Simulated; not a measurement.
System: Al3InAs4, space group Pmm2 (No. 25), 8 atoms in the cell.

```xyz
8
Lattice="4.0853 0.0000 0.0000 0.0000 8.1775 0.0000 0.0000 0.0000 5.7787" Properties=species:S:1:pos:R:3 pbc="T T T"
Al    0.0000    6.1941   -0.0006
As    2.0427    6.2424    1.3834
Al    2.0427    0.0000    2.8852
As    0.0000    0.0000    4.2897
Al    0.0000    1.9834   -0.0006
As    2.0427    1.9350    1.3834
In    2.0427    4.0887    2.8867
As    0.0000    4.0887    4.5089
```

Computed with an electronic-structure code: DFT, PBE with spin-orbit coupling, plane waves, PAW, 6×4×4 k mesh, Fermi-Dirac smearing of 0.02 eV.

What does the calculation give for the electronic structure?

There is a gap; over the k points computed it is 1.16 eV (direct among those points). Within the window shown, the tallest peak of the filled states lies 5.4 eV under the valence-band top, at about 9.7 states per eV and cell.

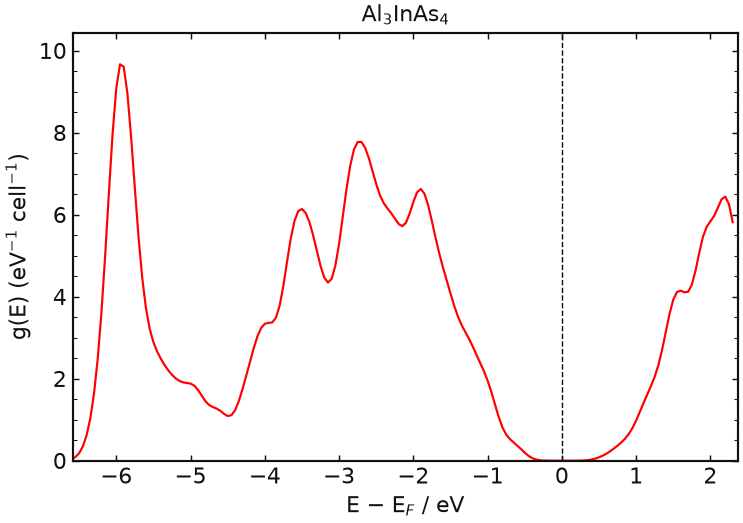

Density of states. Energies are counted from the Fermi level. The curve is built from the levels of the k mesh with Gaussians 0.3 eV wide, which also blur the band edges.

The run behind this (8 atoms in its input) took 87 s (wall time) on 4 threads of Arm Neoverse V1. Launch command: `dft run input.yaml --threads 4 --pin off --max-ram 6451MiB --backend cpu --events-out ev --progress --plain --runs-dir out`. The host was shared with other jobs. The program was a development build.
